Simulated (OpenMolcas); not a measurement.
# A workflow on C7H9N (SMILES Cc1cncc(C)c1)

We compute a single-point energy (HF/ANO-RCC-MB), then the energy (CASSCF(2,2)/ANO-RCC-VDZP), then a single-point energy (CASPT2(2,2)/ANO-RCC-VDZP) of C7H9N. 

The calculation is run with OpenMolcas 26.06.

### 1 The system as given

C7H9N: 17 atoms, total charge 0, spin state singlet. As SMILES, `Cc1cncc(C)c1`. Geometry: relaxed at GFN2-xTB.

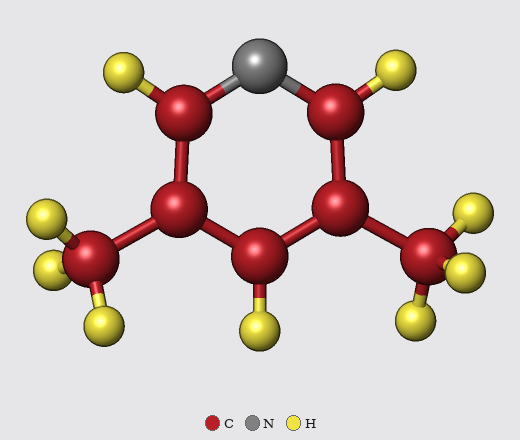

Viewed from a chosen angle; carbon red, nitrogen grey, hydrogen yellow.

### 2 A single-point energy at HF/ANO-RCC-MB (DKH2) (run 1)

coord.xyz

```xyz
17

C      1.358970    -2.227050     0.107030
C      0.890870    -0.810990    -0.013440
C      1.785520     0.233970    -0.222450
N      1.424240     1.500690    -0.314050
C      0.142450     1.797640    -0.202730
C     -0.854390     0.849500     0.005360
C     -2.295670     1.239560     0.099420
C     -0.452760    -0.476950     0.099810
H      0.608400    -2.916890    -0.273140
H      2.287380    -2.374030    -0.439620
H      1.541000    -2.470180     1.154510
H      2.847010     0.043930    -0.323030
H     -0.101110     2.850020    -0.281570
H     -2.756200     1.201610    -0.888830
H     -2.839380     0.559040     0.751290
H     -2.396890     2.253560     0.479340
H     -1.189420    -1.253450     0.262090
```

step1.input

```
>>> EXPORT MOLCAS_PRINT=2

&GATEWAY
  Coord
  coord.xyz
  Basis
  ANO-RCC-MB
  Group
  NoSym

&SEWARD

&SCF
  PrOrbitals
  1 1
```

Command:

```console
export MOLCAS_MEM=1860
pymolcas step1.input > step1.log
```

Output:

```text
--- Start Module: gateway ---
[...]
--- Stop Module: gateway /rc=_RC_ALL_IS_WELL_ ---
--- Start Module: seward ---
[...]
      Basis functions           49
--- Stop Module: seward /rc=_RC_ALL_IS_WELL_ ---
[...]
--- Start Module: scf ---
[...]
       Convergence after  11 Iterations
[...]
::    Total SCF energy                               -324.5005498618
[...]
      Total spin, S                                     0.0000000000
[...]
      Total electronic charge=   58.000000
      Total            charge=   -0.000000
[...]
      Dipole Moment (debye):
      Origin of the operator (angstrom)=    0.2319    0.2443   -0.0512
                   X= -1.5747E+00               Y= -1.6574E+00               Z=  3.4716E-01           Total=  2.3124E+00
      Quadrupole Moment (debye*angstrom):
[...]
--- Stop Module: scf /rc=_RC_ALL_IS_WELL_ ---
[...]
```

Run time: 9.9 s. Hardware: 1 thread of Arm Neoverse V2, shared host; peak memory 0.41 GiB.

### 3 The energy at CASSCF(2,2)/ANO-RCC-VDZP (DKH2, RICD fitting) (run 2)

coord.xyz is that of step 2.

step2.input

```
>>> EXPORT MOLCAS_PRINT=2

&GATEWAY
 COORD
 coord.xyz
 BASIS
 ANO-RCC-MB
 GROUP
 NoSym

&SEWARD

&RASSCF
 FILEORB
 $CurrDir/step1.ScfOrb
 ALTER
 2
 1 23 29
 1 30 35
 SPIN
 1
 NACTEL
 2 0 0
 INACTIVE
 28
 RAS2
 2
 ORBLISTING
 Nothing
>>> COPY $Project.RunFile RUNFIL1
>>> COPY $Project.RasOrb INPORB

&GATEWAY
 COORD
 coord.xyz
 BASIS
 ANO-RCC-VDZP
 GROUP
 NoSym
 RICD

&SEWARD
>>> COPY $Project.RunFile RUNFIL2

&EXPBAS

&RASSCF
 FILEORB
 $Project.ExpOrb
 SPIN
 1
 NACTEL
 2 0 0
 INACTIVE
 28
 RAS2
 2
 ORBLISTING
 Nothing
 ORBAPPEAR
 Compact
```

Command:

```console
export MOLCAS_MEM=1860
pymolcas step2.input > step2.log
```

Output:

```text
--- Start Module: gateway ---
[...]
--- Stop Module: gateway /rc=_RC_ALL_IS_WELL_ ---
[...]
      Basis functions           49
[...]
      Number of active orbitals                  2
[...]
      Spin quantum number                      0.0
[...]
      Active orbitals                            2
[...]
      Number of CSFs                             3
[...]
      Number of root(s) required                 1
[...]
      Convergence after 23 iterations
[...]
      printout of CI-coefficients larger than  0.05 for root  1
      energy=    -324.514738
      conf/sym  11     Coeff  Weight
             1  20   0.99558 0.99117
             3  02  -0.09397 0.00883
      Natural orbitals and occupation numbers for root  1
      sym 1:   1.982341   0.017659
      ************************************************************************************************************************
      *                                                    Final results                                                     *
[...]
::    RASSCF root number  1 Total energy:   -324.51473817
[...]
      Basis functions          157
[...]
--- Start Module: expbas ---
[...]
--- Stop Module: expbas /rc=_RC_ALL_IS_WELL_ ---
--- Start Module: rasscf ---
[...]
      Convergence after 17 iterations
[...]
      Natural orbitals and occupation numbers for root  1
      sym 1:   1.982842   0.017158
      ************************************************************************************************************************
      *                                                    Final results                                                     *
[...]
::    RASSCF root number  1 Total energy:   -325.01903476
[...]
      Total electronic charge=   58.000000
      Total            charge=   -0.000000
[...]
      Dipole Moment (debye):
      Origin of the operator (angstrom)=    0.2319    0.2443   -0.0512
                   X= -1.7889E+00               Y= -1.8651E+00               Z=  3.9887E-01           Total=  2.6150E+00
      Quadrupole Moment (debye*angstrom):
[...]
--- Stop Module: rasscf /rc=_RC_ALL_IS_WELL_ ---
[...]
```

Run time: 42 s. Hardware: 1 thread of Arm Neoverse V2, shared host; peak memory 0.41 GiB.

### 4 A single-point energy at CASPT2(2,2)/ANO-RCC-VDZP (DKH2, RICD fitting, ipea shift 0.25 Eh, pt2 variant SS) (run 3)

coord.xyz is that of step 3.

step3.input

```
&GATEWAY
 COORD = coord.xyz
 BASIS = ANO-RCC-VDZP
 GROUP = NoSym
 RICD

&SEWARD

&RASSCF
 FILEORB = $CurrDir/step2.RasOrb
 SPIN = 1
 NACTEL = 2 0 0
 INACTIVE = 28
 RAS2 = 2
 ORBLISTING = Nothing
 ORBAPPEAR = Compact

&CASPT2
 IMAGINARY = 0.2
```

Command:

```console
export MOLCAS_MEM=1860
pymolcas step3.input > step3.log
```

Output:

```text
--- Start Module: gateway ---
[...]
--- Stop Module: gateway /rc=_RC_ALL_IS_WELL_ ---
[...]
      Basis functions          157
[...]
--- Start Module: rasscf ---
[...]
      Number of active orbitals                  2
[...]
      Spin quantum number                      0.0
[...]
      Active orbitals                            2
[...]
      Number of CSFs                             3
[...]
      Number of root(s) required                 1
[...]
      Convergence after  4 iterations
[...]
      printout of CI-coefficients larger than  0.05 for root  1
      energy=    -325.019035
      conf/sym  11     Coeff  Weight
             1  20   0.99570 0.99142
             3  02  -0.09262 0.00858
      Natural orbitals and occupation numbers for root  1
      sym 1:   1.982843   0.017157
      ************************************************************************************************************************
      *                                                    Final results                                                     *
[...]
::    RASSCF root number  1 Total energy:   -325.01903477
[...]
      Total electronic charge=   58.000000
      Total            charge=   -0.000000
[...]
      Dipole Moment (debye):
      Origin of the operator (angstrom)=    0.2319    0.2443   -0.0512
                   X= -1.7890E+00               Y= -1.8650E+00               Z=  3.9884E-01           Total=  2.6149E+00
      Quadrupole Moment (debye*angstrom):
[...]
--- Stop Module: rasscf /rc=_RC_ALL_IS_WELL_ ---
[...]
--- Start Module: caspt2 ---
[...]
      E2 (Variational):          -1.1202322677
      Total energy:            -326.1392670328
[...]
      Reference weight:           0.71536
[...]
::    CASPT2 Root  1     Total energy:   -326.13926703
[...]
--- Stop Module: caspt2 /rc=_RC_ALL_IS_WELL_ ---
[...]
```

Run time: 27 s. Hardware: 1 thread of Arm Neoverse V2, shared host; peak memory 0.23 GiB.

### 5 Summary of results

| quantity | value |
| --- | --- |
| run 1, HF/ANO-RCC-MB: total energy | -324.50055 Eh |
| run 1, HF/ANO-RCC-MB: dipole moment | 2.31 D |
| run 1, HF/ANO-RCC-MB: HOMO energy | -10.59 eV |
| run 1, HF/ANO-RCC-MB: LUMO energy | 3.43 eV |
| run 1, HF/ANO-RCC-MB: HOMO–LUMO gap | 14.02 eV |
| run 2, CASSCF(2,2)/ANO-RCC-VDZP: total energy | -325.01903 Eh |
| run 2, CASSCF(2,2)/ANO-RCC-VDZP: dipole moment (CASSCF density) | 2.61 D |
| run 3, CASPT2(2,2)/ANO-RCC-VDZP: total energy | -326.13927 Eh |
| run 3, CASPT2(2,2)/ANO-RCC-VDZP: dipole moment (CASSCF density) | 2.61 D |

Mulliken charges (run 1, HF/ANO-RCC-MB) run from -0.49 on C1 to +0.18 on H11.
